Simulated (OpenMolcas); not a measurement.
# C4H9Cl (1-chlorobutane): B97-1/ANO-RCC-VDZ (DKH2)

What is the energy change on altering one bond length of C4H9Cl (1-chlorobutane) at B97-1/ANO-RCC-VDZ (DKH2)? 

The results are computed with OpenMolcas 26.06.

## Step 1: The structure to begin with

The species is C4H9Cl (14 atoms), meant as a singlet with charge 0. As SMILES, `CCCCCl`. The shape is that of a PBE0-D4/def2-TZVP optimisation. This is one conformer, not always the lowest.

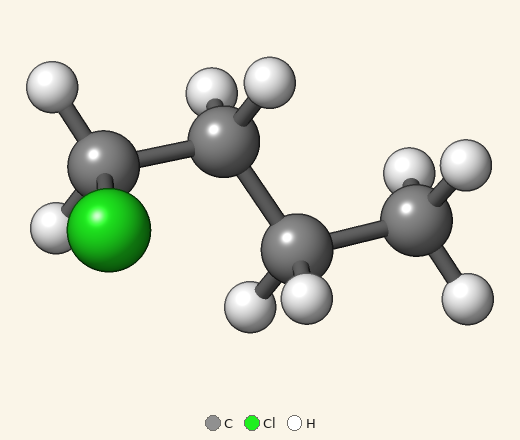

The structure, seen from a chosen angle (carbon grey, chlorine green, hydrogen white).

## Step 2: Energy and gradient at B97-1/ANO-RCC-VDZ (DKH2)

job.input reads:

```
&GATEWAY
  Coord
  14
  angstrom
  C       -1.524400       0.759500       0.972100
  C       -0.619100       0.408500      -0.195200
  C        0.553200      -0.463500       0.220100
  C        1.473800      -0.851500      -0.912800
  Cl       2.323200       0.561500      -1.610000
  H       -1.939800      -0.138700       1.438100
  H       -0.976300       1.307300       1.743600
  H       -2.360800       1.385100       0.653500
  H       -0.238300       1.323100      -0.658700
  H       -1.195700      -0.111200      -0.969500
  H        1.135500       0.036600       1.001100
  H        0.177600      -1.396000       0.661200
  H        0.925600      -1.313600      -1.734800
  H        2.252500      -1.536300      -0.579900
  Basis = ANO-RCC-VDZ
  Group = NoSym

&SEWARD

&SCF
  KSDFT = HYB_GGA_XC_B97_1
  PrOrbitals = 1 1

&ALASKA
```

Launch:

```
export MOLCAS_MEM=1860
pymolcas job.input > job.log
```

What it wrote:

```text
--- Start Module: gateway ---
[...]
--- Stop Module: gateway /rc=_RC_ALL_IS_WELL_ ---
[...]
      Basis functions           67
[...]
--- Start Module: scf ---
[...]
       Convergence after  11 Iterations
[...]
::    Total KS-DFT energy                            -619.4252611204
[...]
      Total spin, S                                     0.0000000000
[...]
      Total electronic charge=   50.000000
      Total            charge=   -0.000000
[...]
      Dipole Moment (debye):
      Origin of the operator (angstrom)=    0.8432    0.1893   -0.5837
                   X= -1.3728E+00               Y= -1.6351E+00               Z=  1.0746E+00           Total=  2.3902E+00
      Quadrupole Moment (debye*angstrom):
[...]
--- Stop Module: scf /rc=_RC_ALL_IS_WELL_ ---
[...]
--- Start Module: alaska ---
[...]
 *              Molecular gradients               *
 **************************************************
  Irreducible representation: a
 ------------------------------------------------------------------------------------------
                              X                       Y                       Z
 ------------------------------------------------------------------------------------------
  C1                3.78404961511070E-03   -1.60638486295017E-03   -4.24198898458483E-03
  C2                1.84649403950798E-03   -1.96786000543425E-03    5.19116231100414E-03
  C3               -1.95681545596715E-03    3.62440180969203E-03   -4.84261117571672E-03
  C4                1.27257183782054E-02    2.93809856368172E-02   -9.14649462475858E-03
  CL5              -2.15596848709172E-02   -3.39208812058427E-02    1.75950594217493E-02
  H6                2.14203471813423E-03    4.84953623207618E-03   -2.31074681093890E-03
  H7               -3.06172616507605E-03   -2.93916291508856E-03   -4.01218976592244E-03
  H8                4.42181328541658E-03   -3.33014801412368E-03    1.82010816894118E-03
[...]
--- Stop Module: alaska /rc=_RC_ALL_IS_WELL_ ---
[...]
```

Wall time 34 s (1 thread of Arm Neoverse V2, shared host); peak memory 0.42 GiB.

## Step 3: The distorted shape, same level

job.input reads:

```
>>> EXPORT MOLCAS_PRINT=2

&GATEWAY
 Coord
 14
 angstrom
 C       -1.619595       0.530861       1.087969
 C       -0.714295       0.179861      -0.079331
 C        0.458005      -0.692139       0.335969
 C        1.378605      -1.080139      -0.796931
 Cl       2.228005       0.332861      -1.494131
 H       -2.034995      -0.367339       1.553969
 H       -1.071495       1.078661       1.859469
 H       -2.455995       1.156461       0.769369
 H       -0.238300       1.323100      -0.658700
 H       -1.290895      -0.339839      -0.853631
 H        1.040305      -0.192039       1.116969
 H        0.082405      -1.624639       0.777069
 H        0.830405      -1.542239      -1.618931
 H        2.157305      -1.764939      -0.464031
 Basis
 ANO-RCC-VDZ
 Group
 NoSym

&SEWARD

&SCF
 KSDFT
 HYB_GGA_XC_B97_1
 PrOrbitals
 1 1

&ALASKA
```

Launch:

```
export MOLCAS_MEM=1860
pymolcas job.input > job.log
```

What it wrote:

```text
--- Start Module: gateway ---
[...]
--- Stop Module: gateway /rc=_RC_ALL_IS_WELL_ ---
[...]
      Basis functions           67
[...]
--- Start Module: scf ---
[...]
       Convergence after  11 Iterations
[...]
::    Total KS-DFT energy                            -619.3998092554
[...]
      Total spin, S                                     0.0000000000
[...]
      Total electronic charge=   50.000000
      Total            charge=   -0.000000
[...]
      Dipole Moment (debye):
      Origin of the operator (angstrom)=    0.7490   -0.0368   -0.4691
                   X= -1.4162E+00               Y= -1.8196E+00               Z=  1.2071E+00           Total=  2.6026E+00
      Quadrupole Moment (debye*angstrom):
[...]
--- Stop Module: scf /rc=_RC_ALL_IS_WELL_ ---
[...]
--- Start Module: alaska ---
[...]
 *              Molecular gradients               *
 **************************************************
  Irreducible representation: a
 ------------------------------------------------------------------------------------------
                              X                       Y                       Z
 ------------------------------------------------------------------------------------------
  C1                1.37995854919826E-03   -6.58036676830509E-03   -1.72728984111403E-03
  C2               -2.21316638954554E-02   -6.06662934404544E-02    3.23049774456386E-02
  C3               -3.82543331562413E-03   -2.76651425868879E-03   -2.31362504600208E-03
  C4                1.23462470524174E-02    2.87928346764810E-02   -8.56980122269069E-03
  CL5              -2.25368552537670E-02   -3.28927278081768E-02    1.75977854701301E-02
  H6                1.84640769255084E-03    5.94342918077118E-03   -1.81557192220572E-03
  H7               -2.70354099144976E-03   -2.70461114578913E-03   -3.93757552332774E-03
  H8                4.22632393275046E-03   -3.03827792106759E-03    1.56862437020111E-03
[...]
--- Stop Module: alaska /rc=_RC_ALL_IS_WELL_ ---
[...]
```

Run time: 34 s. Hardware: 1 thread of Arm Neoverse V2, shared host; peak memory 0.42 GiB.

## Step 4: Summary of results

At B97-1/ANO-RCC-VDZ (DKH2):

| quantity | value |
| --- | --- |
| first shape: total energy | -619.42526 Eh |
| first shape: dipole moment | 2.39 D |
| first shape: HOMO energy | -8.01 eV |
| first shape: LUMO energy | 0.34 eV |
| first shape: HOMO–LUMO gap | 8.34 eV |
| first shape: largest force on an atom | 2.256 eV/Å |
| distorted shape: total energy | -619.39981 Eh |
| distorted shape: dipole moment | 2.60 D |
| distorted shape: HOMO energy | -7.88 eV |
| distorted shape: LUMO energy | 0.33 eV |
| distorted shape: HOMO–LUMO gap | 8.21 eV |
| distorted shape: largest force on an atom | 4.144 eV/Å |
| energy change with the C2–H9 bond stretched from 1.094 to 1.367 Å | 0.693 eV |

With the C2–H9 bond stretched from 1.094 to 1.367 Å the energy rises by 0.69 eV (66.8 kJ/mol). The first shape isn't relaxed at this level, so the change isn't measured from a minimum. The largest force (first shape) is 2.26 eV/Å: the shape isn't a stationary point for this species at this level.
